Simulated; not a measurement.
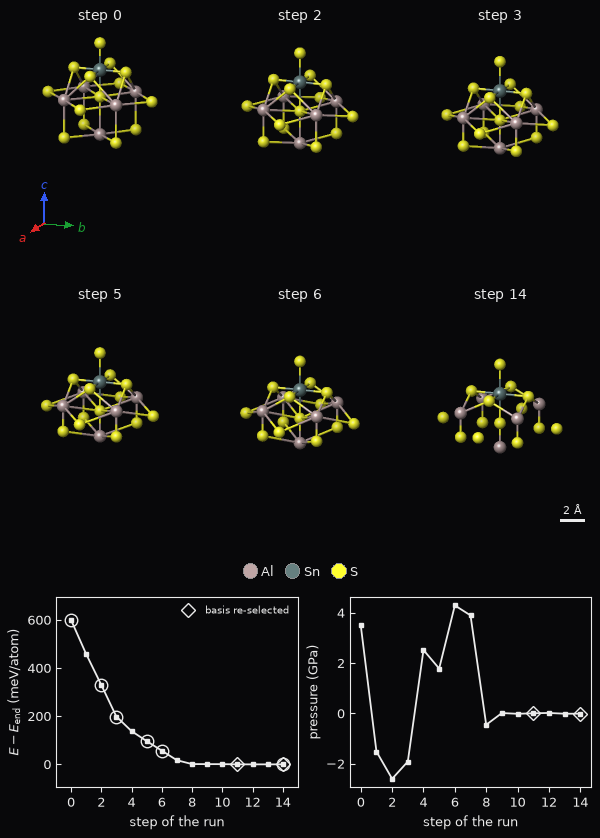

Frames of a relaxation of crystalline Al2SnS4 (built on the K2MgH4-139 type type), marked on the history of the run. A ball-and-stick model of the atoms within 5.0 Å of the atom that moves most (axes of the conventional cell (2 times the calculation's cell)), seen slightly off an axis. Lengths and directions refer to the drawn axes.

These are results of an electronic-structure code, DFT, PBEsol, plane waves, PAW, not measurements.

Input
```yaml
crystal:
  lattice:
    - [-2.33299914, 2.33299914, 7.88712294]
    - [2.33299914, -2.33299914, 7.88712294]
    - [2.33299914, 2.33299914, -7.88712294]
  atoms:
    - { symbol: Al, position: [0.64391956, 0.64391956, 0.0] }
    - { symbol: Al, position: [0.35608044, 0.35608044, 0.0] }
    - { symbol: Sn, position: [0.0, 0.0, 0.0] }
    - { symbol: S, position: [0.0, 0.5, 0.5] }
    - { symbol: S, position: [0.5, 0.0, 0.5] }
    - { symbol: S, position: [0.85194696, 0.85194696, 0.0] }
    - { symbol: S, position: [0.14805304, 0.14805304, 0.0] }
kpoints:
  mp_grid: { grid: [6, 6, 6] }
hamiltonian:
  xc: pbesol
scf:
  occupations: { method: fermi_dirac, width: 0.03 }
relax:
  f_tol: 0.01
  cell: {}
  max_steps: 120
```

Command:
```bash
dft run input.yaml --threads 4 --pin off --max-ram 4608MiB --backend cpu --events-out ev --progress --plain --runs-dir out
```

Q: Describe the path.

A: The largest moves relative to the cell, 0.80 Å, are those of S6 and S7. S6 goes along −c. Largest moves by element: S 0.80 Å, Al 0.42 Å. Sn stays in place. Cell: a = b 4.666 → 5.110 Å (+9.5 %), c 15.774 → 11.865 Å (−24.8 %). Volume −9.8 %. Among the contacts that change: Al1–S6 3.281 → 2.095 Å, Al1–S7 3.300 → 3.830 Å, Al2–S4 3.255 → 2.859 Å, Sn3–S4 2.333 → 2.555 Å. The space group stays I4/mmm (No. 139). The energy falls by 600 meV per atom in 12 accepted moves (14 points after the start). The largest force component goes from 3.1 to 0.0015 eV/Å. The pressure goes from 3.50 to −0.01 GPa. At 2 points the geometry stayed and the basis and grid were re-selected for the new cell (energy shift of 0.9 meV per atom at most each time). Energy changes below include the shifts from bases selected anew. From step 0 to 2: S atoms move most (0.35 Å), volume −3.8 %, energy −270 meV per atom. From step 2 to 3: S atoms move most (0.15 Å), volume −4.5 %, energy −132 meV per atom. From step 3 to 5: S atoms move most (0.16 Å), volume −6.1 %, energy −102 meV per atom. From step 5 to 6: Al atoms move most (0.15 Å), volume −2.9 %, energy −39.7 meV per atom. From step 6 to 14: Al atoms move most (0.16 Å), volume +7.7 %, energy −57.0 meV per atom.

| step | E − E(0), meV/atom | largest force component, eV/Å | pressure, GPa | volume, Å³/atom | note |
| --- | --- | --- | --- | --- | --- |
| 0 | 0.00 | 3.0686 | 3.50 | 24.531 |  |
| 1 | -141.61 | 1.4248 | -1.51 | 24.661 |  |
| 2 | -269.92 | 1.2560 | -2.60 | 23.600 |  |
| 3 | -401.81 | 1.0763 | -1.91 | 22.528 |  |
| 4 | -462.12 | 1.5092 | 2.52 | 21.513 |  |
| 5 | -503.68 | 0.3131 | 1.79 | 21.144 |  |
| 6 | -543.36 | 0.3763 | 4.30 | 20.541 |  |
| 7 | -583.19 | 0.4879 | 3.90 | 20.968 |  |
| 8 | -599.16 | 0.0209 | -0.45 | 22.285 |  |
| 9 | -599.40 | 0.0427 | 0.02 | 22.121 |  |
| 10 | -599.47 | 0.0060 | -0.01 | 22.115 |  |
| 11 | -600.33 | 0.0066 | 0.01 | 22.115 | same geometry, new basis |
| 12 | -600.33 | 0.0202 | 0.02 | 22.123 |  |
| 13 | -600.33 | 0.0015 | -0.01 | 22.127 |  |
| 14 | -600.33 | 0.0015 | -0.01 | 22.127 | same geometry, new basis |

Run time: the PBEsol relaxation behind this (7 atoms in its input) needed 37 s on 4 threads of Arm Neoverse V1, with a peak memory of 0.56 GiB. The host was shared with other jobs. The program was a development build.
